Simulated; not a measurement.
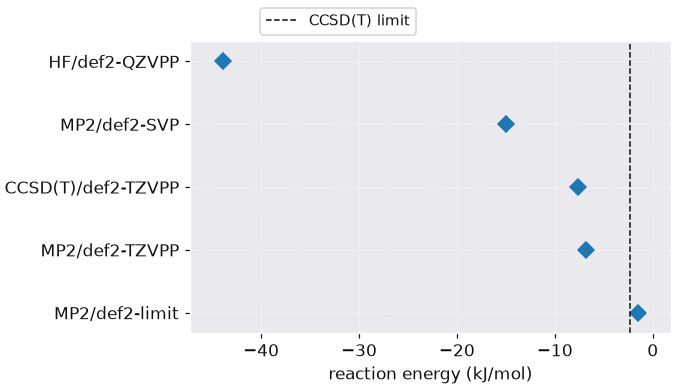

Electronic reaction energy of GaSiH₅O₂ (O[SiH2][GaH][OH]) + H₂ ([H][H]) → GaH₃O ([OH][GaH2]) + SiH₄O (O[SiH3]) (SMILES in brackets) at several levels (functionals in def2-TZVPP unless a basis is named), isolated molecules at PBE0-D4 triple-zeta geometries, minima by their frequencies, no zero-point or thermal terms. The line is frozen-core CCSD(T) at the basis limit (MP2 extrapolated from triple and quadruple zeta, plus CCSD(T) less MP2 in a smaller set). The distance of MP2/def2-SVP, CCSD(T)/def2-TZVPP and MP2/def2-TZVPP to the limit includes basis error. The limit lies 5.3 kJ/mol from CCSD(T)/def2-TZVPP, so the line itself is uncertain by a part of that.

**What range do the values span, the line included?**

From −43.9 kJ/mol (HF/def2-QZVPP) to −1.5 kJ/mol (MP2/def2-limit).

**Give the values.**

```tsv
level	kJ/mol	less CCSD(T) limit
HF/def2-QZVPP	−43.9	−41.6
MP2/def2-SVP	−15.0	−12.6
CCSD(T)/def2-TZVPP	−7.7	−5.3
MP2/def2-TZVPP	−6.8	−4.5
MP2/def2-limit	−1.5	0.8
CCSD(T) limit	−2.3	0.0
```

Caveats: no scalar relativity up to krypton; outer-core shells are correlated without core-valence functions, which makes the correlated values less sure; one conformer of each flexible molecule.
